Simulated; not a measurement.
## Molecular dynamics, with input and output: Si2H4Cl2O (part 1 of 4)

- system: Si2H4Cl2O
- method: RHF/6-31G*

It belongs to a series of runs on one base structure; here: dynamics from the last frame of an earlier run.

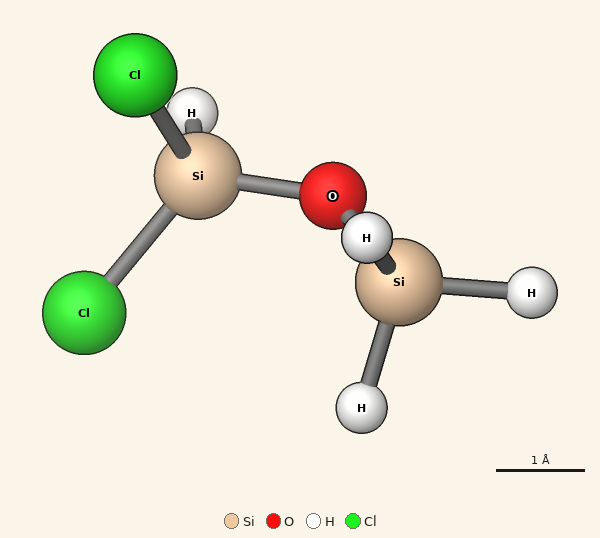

Figure 1. The starting structure (ball-and-stick view, seen at a tilt). Bond lengths as drawn: Cl–Si 2.07 to 2.10 Å, H–Si 1.42 to 1.53 Å and O–Si 1.62 to 1.63 Å.

The input:
```yaml
crystal:
  periodic: [false, false, false]
  atoms:
    - { symbol: Si, position_ang: [0.198398, -0.309226, -0.119902] }
    - { symbol: O, position_ang: [-0.114345, -0.493788, 1.46895] }
    - { symbol: Si, position_ang: [-1.398228, -0.9588, 2.340554] }
    - { symbol: H, position_ang: [-1.966532, -2.263102, 1.803397] }
    - { symbol: H, position_ang: [-1.16056, -1.320646, 3.811353] }
    - { symbol: H, position_ang: [-2.287057, 0.144459, 2.224585] }
    - { symbol: H, position_ang: [1.703635, -0.327056, -0.379361] }
    - { symbol: Cl, position_ang: [-0.702417, 1.55343, -0.492644] }
    - { symbol: Cl, position_ang: [-0.502431, -1.641027, -1.534727] }
basis:
  gaussian: { orbitals: "6-31G*" }
hamiltonian:
  xc: hf
md:
  timestep: 1.0
  n_steps: 250
  ensemble: nvt_langevin
  temperature: 1500.0
  initial_velocities: maxwell_boltzmann
  seed: 249037
  friction: 0.05
```

Machine: 2 threads of Arm Neoverse V1, 24 GiB of memory available, shared host.

Run as:
```bash
dft run input.yaml --threads 2 --pin off --max-ram 3072MiB --backend cpu --events-out ev --progress --plain --runs-dir out
```

Output:
```
Engine: dft, aarch64-unknown-linux-gnu
Functional definition: HF
  exchange = exact_x
  correlation = 0
1003 factors; integrals over basis functions are off by at most 7.3e-4 eV
mean field evaluation 1: about -42832.1285 eV, gradient 3.5e1 eV
mean field evaluation 2: about -42832.2167 eV, gradient 3.6e1 eV
mean field evaluation 4: about -42835.1057 eV, gradient 3.1e0 eV
mean field evaluation 8: about -42835.1439 eV, gradient 1.6e-4 eV
mean field -42835.14388888 eV, -1574.1625032129 hartree, gradient 1.7e-5 eV, S^2 0.000000; 0 other end points of the search recorded, 0 dependent functions left out
the calculation of the forces begins
reference -42835.14388888 eV, -1574.1625032129 hartree; 37, 37 occupied and 62, 62 virtual orbitals, 1003 factors
md step     0: t =     0.00 fs  T =  1333.3 K  F+E_penalty+E_count = -42835.14388888 eV  E_kin = 1.551120 eV  (32 SCF iters)
these checks for a lower state are left out or cut short: starts, cluster_reference, orbital_swaps, neighbouring_geometries, increment
1003 factors; integrals over basis functions are off by at most 6.4e-4 eV
mean field evaluation 16: about -42835.1360 eV, gradient 1.6e-3 eV
mean field -42835.13598490 eV, -1574.1622127472 hartree, gradient 2.1e-5 eV, S^2 0.000000; 0 other end points of the search recorded, 0 dependent functions left out
the calculation of the forces begins
reference -42835.13598490 eV, -1574.1622127472 hartree; 37, 37 occupied and 62, 62 virtual orbitals, 1003 factors
md step     1: t =     1.00 fs  T =  1159.3 K  F+E_penalty+E_count = -42835.13598490 eV  E_kin = 1.348696 eV  (32 SCF iters)
[... from here on the SCF iterations and repeated set-up lines of each step are left out, up to the last step ...]
md step     2: t =     2.00 fs  T =   999.1 K  F+E_penalty+E_count = -42834.99110410 eV  E_kin = 1.162266 eV  (32 SCF iters)
md step     3: t =     3.00 fs  T =   710.7 K  F+E_penalty+E_count = -42834.77151156 eV  E_kin = 0.826746 eV  (32 SCF iters)
md step     4: t =     4.00 fs  T =   609.2 K  F+E_penalty+E_count = -42834.57877529 eV  E_kin = 0.708764 eV  (31 SCF iters)
md step     5: t =     5.00 fs  T =   535.4 K  F+E_penalty+E_count = -42834.49511418 eV  E_kin = 0.622879 eV  (32 SCF iters)
md step     6: t =     6.00 fs  T =   756.9 K  F+E_penalty+E_count = -42834.56343623 eV  E_kin = 0.880484 eV  (32 SCF iters)
md step     7: t =     7.00 fs  T =   730.8 K  F+E_penalty+E_count = -42834.63815364 eV  E_kin = 0.850158 eV  (33 SCF iters)
md step     8: t =     8.00 fs  T =   847.6 K  F+E_penalty+E_count = -42834.65119081 eV  E_kin = 0.986085 eV  (32 SCF iters)
md step     9: t =     9.00 fs  T =   829.7 K  F+E_penalty+E_count = -42834.64898729 eV  E_kin = 0.965170 eV  (32 SCF iters)
md step    10: t =    10.00 fs  T =   835.7 K  F+E_penalty+E_count = -42834.65852433 eV  E_kin = 0.972259 eV  (32 SCF iters)
md step    11: t =    11.00 fs  T =  1044.1 K  F+E_penalty+E_count = -42834.67816758 eV  E_kin = 1.214656 eV  (32 SCF iters)
md step    12: t =    12.00 fs  T =   964.0 K  F+E_penalty+E_count = -42834.74007999 eV  E_kin = 1.121501 eV  (32 SCF iters)
md step    13: t =    13.00 fs  T =  1200.5 K  F+E_penalty+E_count = -42834.82861122 eV  E_kin = 1.396601 eV  (32 SCF iters)
md step    14: t =    14.00 fs  T =  1375.0 K  F+E_penalty+E_count = -42834.86500895 eV  E_kin = 1.599611 eV  (31 SCF iters)
md step    15: t =    15.00 fs  T =  1458.1 K  F+E_penalty+E_count = -42834.82162735 eV  E_kin = 1.696259 eV  (32 SCF iters)
md step    16: t =    16.00 fs  T =  1165.1 K  F+E_penalty+E_count = -42834.71107281 eV  E_kin = 1.355459 eV  (32 SCF iters)
md step    17: t =    17.00 fs  T =  1373.6 K  F+E_penalty+E_count = -42834.57263142 eV  E_kin = 1.597968 eV  (32 SCF iters)
md step    18: t =    18.00 fs  T =  1165.8 K  F+E_penalty+E_count = -42834.38533144 eV  E_kin = 1.356198 eV  (32 SCF iters)
md step    19: t =    19.00 fs  T =  1153.7 K  F+E_penalty+E_count = -42834.22706764 eV  E_kin = 1.342201 eV  (32 SCF iters)
md step    20: t =    20.00 fs  T =  1353.1 K  F+E_penalty+E_count = -42834.31308402 eV  E_kin = 1.574112 eV  (34 SCF iters)
md step    21: t =    21.00 fs  T =  1511.8 K  F+E_penalty+E_count = -42834.59048736 eV  E_kin = 1.758758 eV  (31 SCF iters)
md step    22: t =    22.00 fs  T =  1788.2 K  F+E_penalty+E_count = -42834.76307586 eV  E_kin = 2.080327 eV  (32 SCF iters)
md step    23: t =    23.00 fs  T =  1577.3 K  F+E_penalty+E_count = -42834.66584584 eV  E_kin = 1.834892 eV  (32 SCF iters)
md step    24: t =    24.00 fs  T =  1378.8 K  F+E_penalty+E_count = -42834.44311266 eV  E_kin = 1.604064 eV  (31 SCF iters)
md step    25: t =    25.00 fs  T =  1273.6 K  F+E_penalty+E_count = -42834.31172498 eV  E_kin = 1.481628 eV  (32 SCF iters)
md step    26: t =    26.00 fs  T =  1293.3 K  F+E_penalty+E_count = -42834.34185995 eV  E_kin = 1.504496 eV  (31 SCF iters)
md step    27: t =    27.00 fs  T =  1656.8 K  F+E_penalty+E_count = -42834.47449031 eV  E_kin = 1.927449 eV  (31 SCF iters)
md step    28: t =    28.00 fs  T =  1586.1 K  F+E_penalty+E_count = -42834.53463872 eV  E_kin = 1.845224 eV  (31 SCF iters)
md step    29: t =    29.00 fs  T =  1745.2 K  F+E_penalty+E_count = -42834.48770699 eV  E_kin = 2.030315 eV  (31 SCF iters)
md step    30: t =    30.00 fs  T =  1677.1 K  F+E_penalty+E_count = -42834.40866540 eV  E_kin = 1.951055 eV  (31 SCF iters)
md step    31: t =    31.00 fs  T =  1727.8 K  F+E_penalty+E_count = -42834.30393809 eV  E_kin = 2.010050 eV  (32 SCF iters)
md step    32: t =    32.00 fs  T =  1739.3 K  F+E_penalty+E_count = -42834.14986034 eV  E_kin = 2.023363 eV  (31 SCF iters)
md step    33: t =    33.00 fs  T =  1636.4 K  F+E_penalty+E_count = -42834.15734456 eV  E_kin = 1.903745 eV  (32 SCF iters)
md step    34: t =    34.00 fs  T =  1643.3 K  F+E_penalty+E_count = -42834.33941566 eV  E_kin = 1.911683 eV  (32 SCF iters)
md step    35: t =    35.00 fs  T =  1735.0 K  F+E_penalty+E_count = -42834.50015751 eV  E_kin = 2.018361 eV  (31 SCF iters)
md step    36: t =    36.00 fs  T =  1642.0 K  F+E_penalty+E_count = -42834.48656322 eV  E_kin = 1.910157 eV  (32 SCF iters)
md step    37: t =    37.00 fs  T =  1438.4 K  F+E_penalty+E_count = -42834.32423811 eV  E_kin = 1.673369 eV  (32 SCF iters)
md step    38: t =    38.00 fs  T =  1311.6 K  F+E_penalty+E_count = -42834.09499224 eV  E_kin = 1.525818 eV  (31 SCF iters)
md step    39: t =    39.00 fs  T =  1173.5 K  F+E_penalty+E_count = -42833.95206165 eV  E_kin = 1.365216 eV  (32 SCF iters)
md step    40: t =    40.00 fs  T =  1308.3 K  F+E_penalty+E_count = -42834.04880352 eV  E_kin = 1.522050 eV  (32 SCF iters)
md step    41: t =    41.00 fs  T =  1397.3 K  F+E_penalty+E_count = -42834.37143597 eV  E_kin = 1.625511 eV  (32 SCF iters)
md step    42: t =    42.00 fs  T =  1495.9 K  F+E_penalty+E_count = -42834.72108464 eV  E_kin = 1.740272 eV  (33 SCF iters)
md step    43: t =    43.00 fs  T =  1565.7 K  F+E_penalty+E_count = -42834.92559152 eV  E_kin = 1.821437 eV  (32 SCF iters)
md step    44: t =    44.00 fs  T =  1413.4 K  F+E_penalty+E_count = -42834.82972150 eV  E_kin = 1.644316 eV  (32 SCF iters)
md step    45: t =    45.00 fs  T =  1097.0 K  F+E_penalty+E_count = -42834.49523568 eV  E_kin = 1.276146 eV  (32 SCF iters)
md step    46: t =    46.00 fs  T =  1081.6 K  F+E_penalty+E_count = -42834.34479160 eV  E_kin = 1.258240 eV  (32 SCF iters)
md step    47: t =    47.00 fs  T =  1172.3 K  F+E_penalty+E_count = -42834.54162931 eV  E_kin = 1.363768 eV  (32 SCF iters)
md step    48: t =    48.00 fs  T =  1235.7 K  F+E_penalty+E_count = -42834.74175889 eV  E_kin = 1.437542 eV  (33 SCF iters)
md step    49: t =    49.00 fs  T =  1305.1 K  F+E_penalty+E_count = -42834.67977451 eV  E_kin = 1.518227 eV  (33 SCF iters)
md step    50: t =    50.00 fs  T =  1356.1 K  F+E_penalty+E_count = -42834.42766424 eV  E_kin = 1.577564 eV  (33 SCF iters)
md step    51: t =    51.00 fs  T =  1312.1 K  F+E_penalty+E_count = -42834.16325300 eV  E_kin = 1.526431 eV  (33 SCF iters)
md step    52: t =    52.00 fs  T =  1268.1 K  F+E_penalty+E_count = -42833.95512519 eV  E_kin = 1.475217 eV  (33 SCF iters)
md step    53: t =    53.00 fs  T =  1086.8 K  F+E_penalty+E_count = -42833.81494630 eV  E_kin = 1.264345 eV  (33 SCF iters)
md step    54: t =    54.00 fs  T =   918.5 K  F+E_penalty+E_count = -42833.76926771 eV  E_kin = 1.068529 eV  (33 SCF iters)
md step    55: t =    55.00 fs  T =   964.0 K  F+E_penalty+E_count = -42833.93215627 eV  E_kin = 1.121445 eV  (33 SCF iters)
md step    56: t =    56.00 fs  T =  1192.2 K  F+E_penalty+E_count = -42834.27937490 eV  E_kin = 1.386905 eV  (33 SCF iters)
md step    57: t =    57.00 fs  T =  1445.7 K  F+E_penalty+E_count = -42834.54890629 eV  E_kin = 1.681801 eV  (32 SCF iters)
md step    58: t =    58.00 fs  T =  1526.4 K  F+E_penalty+E_count = -42834.57054698 eV  E_kin = 1.775706 eV  (32 SCF iters)
md step    59: t =    59.00 fs  T =  1570.5 K  F+E_penalty+E_count = -42834.26982163 eV  E_kin = 1.827037 eV  (33 SCF iters)
md step    60: t =    60.00 fs  T =  1122.5 K  F+E_penalty+E_count = -42833.88416515 eV  E_kin = 1.305797 eV  (33 SCF iters)
md step    61: t =    61.00 fs  T =  1202.5 K  F+E_penalty+E_count = -42833.85247248 eV  E_kin = 1.398892 eV  (33 SCF iters)
md step    62: t =    62.00 fs  T =  1124.8 K  F+E_penalty+E_count = -42834.10724366 eV  E_kin = 1.308522 eV  (33 SCF iters)
md step    63: t =    63.00 fs  T =  1309.2 K  F+E_penalty+E_count = -42834.36640287 eV  E_kin = 1.523011 eV  (34 SCF iters)
md step    64: t =    64.00 fs  T =  1774.4 K  F+E_penalty+E_count = -42834.51943810 eV  E_kin = 2.064279 eV  (33 SCF iters)
md step    65: t =    65.00 fs  T =  1610.9 K  F+E_penalty+E_count = -42834.46393691 eV  E_kin = 1.874011 eV  (33 SCF iters)
md step    66: t =    66.00 fs  T =  1223.1 K  F+E_penalty+E_count = -42834.21954422 eV  E_kin = 1.422840 eV  (33 SCF iters)
md step    67: t =    67.00 fs  T =  1233.6 K  F+E_penalty+E_count = -42833.94513953 eV  E_kin = 1.435076 eV  (34 SCF iters)
md step    68: t =    68.00 fs  T =  1180.8 K  F+E_penalty+E_count = -42833.80268908 eV  E_kin = 1.373660 eV  (33 SCF iters)
md step    69: t =    69.00 fs  T =  1447.7 K  F+E_penalty+E_count = -42833.95187864 eV  E_kin = 1.684221 eV  (33 SCF iters)
md step    70: t =    70.00 fs  T =  1921.6 K  F+E_penalty+E_count = -42834.31593375 eV  E_kin = 2.235417 eV  (33 SCF iters)
md step    71: t =    71.00 fs  T =  1989.8 K  F+E_penalty+E_count = -42834.64833518 eV  E_kin = 2.314844 eV  (33 SCF iters)
md step    72: t =    72.00 fs  T =  1715.8 K  F+E_penalty+E_count = -42834.78548923 eV  E_kin = 1.996053 eV  (32 SCF iters)
md step    73: t =    73.00 fs  T =  1560.3 K  F+E_penalty+E_count = -42834.70361821 eV  E_kin = 1.815117 eV  (32 SCF iters)
md step    74: t =    74.00 fs  T =  1475.9 K  F+E_penalty+E_count = -42834.52150180 eV  E_kin = 1.716918 eV  (32 SCF iters)
md step    75: t =    75.00 fs  T =  1328.3 K  F+E_penalty+E_count = -42834.45339582 eV  E_kin = 1.545228 eV  (31 SCF iters)
md step    76: t =    76.00 fs  T =  1492.2 K  F+E_penalty+E_count = -42834.53778445 eV  E_kin = 1.735923 eV  (32 SCF iters)
md step    77: t =    77.00 fs  T =  1460.1 K  F+E_penalty+E_count = -42834.63424987 eV  E_kin = 1.698609 eV  (32 SCF iters)
md step    78: t =    78.00 fs  T =  1841.7 K  F+E_penalty+E_count = -42834.73496559 eV  E_kin = 2.142478 eV  (31 SCF iters)
md step    79: t =    79.00 fs  T =  1966.3 K  F+E_penalty+E_count = -42834.80419874 eV  E_kin = 2.287454 eV  (32 SCF iters)
md step    80: t =    80.00 fs  T =  2016.3 K  F+E_penalty+E_count = -42834.81425548 eV  E_kin = 2.345635 eV  (31 SCF iters)
md step    81: t =    81.00 fs  T =  2146.3 K  F+E_penalty+E_count = -42834.69081754 eV  E_kin = 2.496848 eV  (31 SCF iters)
md step    82: t =    82.00 fs  T =  1982.4 K  F+E_penalty+E_count = -42834.45260396 eV  E_kin = 2.306239 eV  (32 SCF iters)
md step    83: t =    83.00 fs  T =  1724.7 K  F+E_penalty+E_count = -42834.29688855 eV  E_kin = 2.006414 eV  (32 SCF iters)
md step    84: t =    84.00 fs  T =  1614.0 K  F+E_penalty+E_count = -42834.33408279 eV  E_kin = 1.877676 eV  (33 SCF iters)
md step    85: t =    85.00 fs  T =  1603.3 K  F+E_penalty+E_count = -42834.32405077 eV  E_kin = 1.865179 eV  (35 SCF iters)
md step    86: t =    86.00 fs  T =  1508.7 K  F+E_penalty+E_count = -42834.13223635 eV  E_kin = 1.755102 eV  (33 SCF iters)
md step    87: t =    87.00 fs  T =  1145.7 K  F+E_penalty+E_count = -42833.92708572 eV  E_kin = 1.332814 eV  (33 SCF iters)
md step    88: t =    88.00 fs  T =  1237.8 K  F+E_penalty+E_count = -42833.80098859 eV  E_kin = 1.439986 eV  (33 SCF iters)
md step    89: t =    89.00 fs  T =  1163.9 K  F+E_penalty+E_count = -42833.77431645 eV  E_kin = 1.354050 eV  (33 SCF iters)
md step    90: t =    90.00 fs  T =  1270.5 K  F+E_penalty+E_count = -42833.86243855 eV  E_kin = 1.478048 eV  (32 SCF iters)
md step    91: t =    91.00 fs  T =  1480.5 K  F+E_penalty+E_count = -42834.00565941 eV  E_kin = 1.722307 eV  (33 SCF iters)
md step    92: t =    92.00 fs  T =  1394.8 K  F+E_penalty+E_count = -42834.11734306 eV  E_kin = 1.622648 eV  (32 SCF iters)
md step    93: t =    93.00 fs  T =  1495.5 K  F+E_penalty+E_count = -42834.20750223 eV  E_kin = 1.739831 eV  (32 SCF iters)
md step    94: t =    94.00 fs  T =  1621.1 K  F+E_penalty+E_count = -42834.29669581 eV  E_kin = 1.885877 eV  (31 SCF iters)
md step    95: t =    95.00 fs  T =  1554.5 K  F+E_penalty+E_count = -42834.35930145 eV  E_kin = 1.808416 eV  (32 SCF iters)
md step    96: t =    96.00 fs  T =  1679.5 K  F+E_penalty+E_count = -42834.42234932 eV  E_kin = 1.953830 eV  (32 SCF iters)
md step    97: t =    97.00 fs  T =  1960.7 K  F+E_penalty+E_count = -42834.49768089 eV  E_kin = 2.280911 eV  (32 SCF iters)
md step    98: t =    98.00 fs  T =  1919.6 K  F+E_penalty+E_count = -42834.53785005 eV  E_kin = 2.233126 eV  (32 SCF iters)
md step    99: t =    99.00 fs  T =  1815.8 K  F+E_penalty+E_count = -42834.54097982 eV  E_kin = 2.112409 eV  (32 SCF iters)
md step   100: t =   100.00 fs  T =  1528.4 K  F+E_penalty+E_count = -42834.50230303 eV  E_kin = 1.778067 eV  (32 SCF iters)
md step   101: t =   101.00 fs  T =  1693.5 K  F+E_penalty+E_count = -42834.47093782 eV  E_kin = 1.970063 eV  (32 SCF iters)
md step   102: t =   102.00 fs  T =  1520.0 K  F+E_penalty+E_count = -42834.48403437 eV  E_kin = 1.768302 eV  (32 SCF iters)
md step   103: t =   103.00 fs  T =  1398.7 K  F+E_penalty+E_count = -42834.54568750 eV  E_kin = 1.627129 eV  (31 SCF iters)
md step   104: t =   104.00 fs  T =  1591.1 K  F+E_penalty+E_count = -42834.64883578 eV  E_kin = 1.851022 eV  (32 SCF iters)
md step   105: t =   105.00 fs  T =  1144.7 K  F+E_penalty+E_count = -42834.70697325 eV  E_kin = 1.331715 eV  (31 SCF iters)
md step   106: t =   106.00 fs  T =  1203.0 K  F+E_penalty+E_count = -42834.70528760 eV  E_kin = 1.399492 eV  (32 SCF iters)
md step   107: t =   107.00 fs  T =  1386.8 K  F+E_penalty+E_count = -42834.64460761 eV  E_kin = 1.613277 eV  (33 SCF iters)
md step   108: t =   108.00 fs  T =  1268.5 K  F+E_penalty+E_count = -42834.63914451 eV  E_kin = 1.475707 eV  (32 SCF iters)
md step   109: t =   109.00 fs  T =  1355.0 K  F+E_penalty+E_count = -42834.65599679 eV  E_kin = 1.576283 eV  (33 SCF iters)
md step   110: t =   110.00 fs  T =  1405.9 K  F+E_penalty+E_count = -42834.61383005 eV  E_kin = 1.635494 eV  (32 SCF iters)
md step   111: t =   111.00 fs  T =  1387.0 K  F+E_penalty+E_count = -42834.54100024 eV  E_kin = 1.613514 eV  (32 SCF iters)
md step   112: t =   112.00 fs  T =  1310.9 K  F+E_penalty+E_count = -42834.50428929 eV  E_kin = 1.524980 eV  (32 SCF iters)
md step   113: t =   113.00 fs  T =  1135.7 K  F+E_penalty+E_count = -42834.50165593 eV  E_kin = 1.321148 eV  (32 SCF iters)
md step   114: t =   114.00 fs  T =  1340.6 K  F+E_penalty+E_count = -42834.47238944 eV  E_kin = 1.559629 eV  (32 SCF iters)
md step   115: t =   115.00 fs  T =  1601.8 K  F+E_penalty+E_count = -42834.44064107 eV  E_kin = 1.863406 eV  (31 SCF iters)
md step   116: t =   116.00 fs  T =  1468.2 K  F+E_penalty+E_count = -42834.42297177 eV  E_kin = 1.708042 eV  (31 SCF iters)
md step   117: t =   117.00 fs  T =  1484.8 K  F+E_penalty+E_count = -42834.37081964 eV  E_kin = 1.727336 eV  (31 SCF iters)
md step   118: t =   118.00 fs  T =  1213.4 K  F+E_penalty+E_count = -42834.32707747 eV  E_kin = 1.411539 eV  (32 SCF iters)
md step   119: t =   119.00 fs  T =  1151.6 K  F+E_penalty+E_count = -42834.36060845 eV  E_kin = 1.339693 eV  (32 SCF iters)
md step   120: t =   120.00 fs  T =  1217.5 K  F+E_penalty+E_count = -42834.41295140 eV  E_kin = 1.416329 eV  (32 SCF iters)
md step   121: t =   121.00 fs  T =  1180.7 K  F+E_penalty+E_count = -42834.40242601 eV  E_kin = 1.373516 eV  (31 SCF iters)
md step   122: t =   122.00 fs  T =  1216.9 K  F+E_penalty+E_count = -42834.29760902 eV  E_kin = 1.415614 eV  (32 SCF iters)
md step   123: t =   123.00 fs  T =  1268.0 K  F+E_penalty+E_count = -42834.16079387 eV  E_kin = 1.475088 eV  (33 SCF iters)
md step   124: t =   124.00 fs  T =  1331.7 K  F+E_penalty+E_count = -42834.08900180 eV  E_kin = 1.549276 eV  (33 SCF iters)
md step   125: t =   125.00 fs  T =  1401.7 K  F+E_penalty+E_count = -42834.07531294 eV  E_kin = 1.630616 eV  (33 SCF iters)
md step   126: t =   126.00 fs  T =  1516.9 K  F+E_penalty+E_count = -42834.11140271 eV  E_kin = 1.764621 eV  (33 SCF iters)
md step   127: t =   127.00 fs  T =  1602.9 K  F+E_penalty+E_count = -42834.12447210 eV  E_kin = 1.864704 eV  (33 SCF iters)
md step   128: t =   128.00 fs  T =  1659.7 K  F+E_penalty+E_count = -42834.08014584 eV  E_kin = 1.930773 eV  (35 SCF iters)
md step   129: t =   129.00 fs  T =  1732.5 K  F+E_penalty+E_count = -42833.99820171 eV  E_kin = 2.015467 eV  (33 SCF iters)
md step   130: t =   130.00 fs  T =  1665.3 K  F+E_penalty+E_count = -42833.93571205 eV  E_kin = 1.937345 eV  (33 SCF iters)
md step   131: t =   131.00 fs  T =  1163.7 K  F+E_penalty+E_count = -42833.91352787 eV  E_kin = 1.353757 eV  (33 SCF iters)
md step   132: t =   132.00 fs  T =  1209.2 K  F+E_penalty+E_count = -42833.85612540 eV  E_kin = 1.406755 eV  (33 SCF iters)
```

Timing: the run behind this (9 atoms in its input) took 6.7 min (wall time) on 2 threads of Arm Neoverse V1. The machine was shared, and the program was a development build.
